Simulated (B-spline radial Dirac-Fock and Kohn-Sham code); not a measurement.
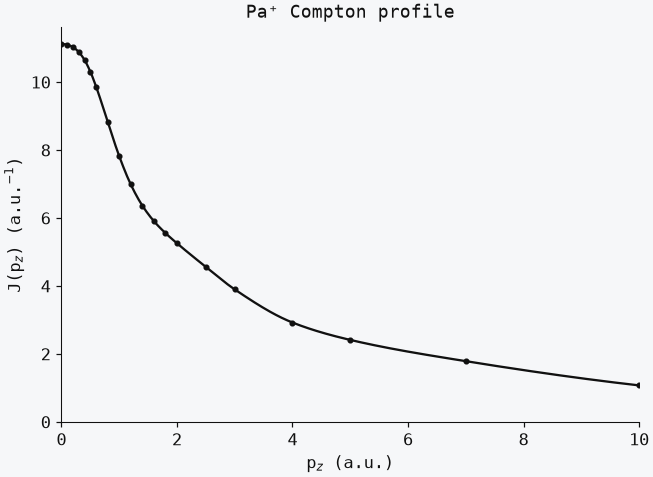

The total Compton profile J(pz). System: protactinium in charge state +1 (Pa⁺) in the configuration [Rn] 5f2 6d2, which is not the ground configuration. Computed with a radial B-spline solver: the impulse approximation on the Dirac–Fock momentum density (average of configuration).

What is the area under the whole profile, from −∞ to ∞?

Answer. 90, the number of electrons.
